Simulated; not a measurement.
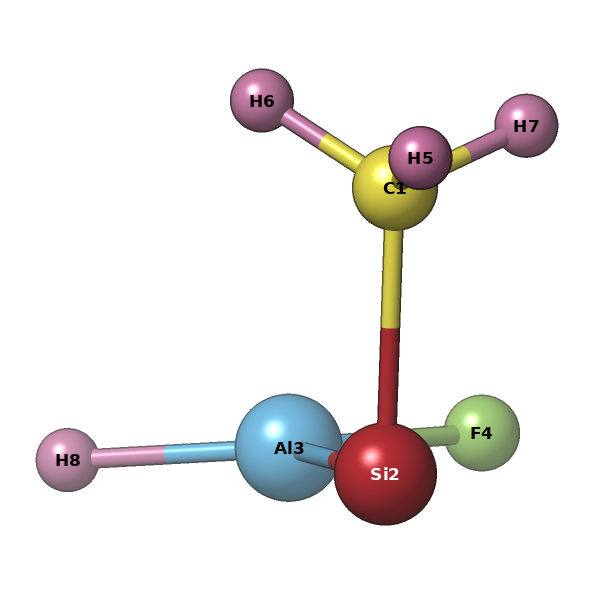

Al3 lies behind Si2. The molecule seen a little off the Si2–Al3 bond, Si2 in front. Atoms fade into the background with distance from the viewer. The computed structure is the end point of a PBE0-D4/def2-TZVP optimisation. No frequency run is at hand to confirm it as a minimum.

What is the torsion angle C1–Si2–Al3–F4? The sign is positive where the front bond must turn clockwise to cover the back bond.

89°, about perpendicular.

Time and hardware: the PBE0-D4/def2-TZVP run behind this (8 atoms in its input) took 45 s of wall time on 2 threads of AMD EPYC 7B13. The host was shared, so the time is rough. The program was a development build.
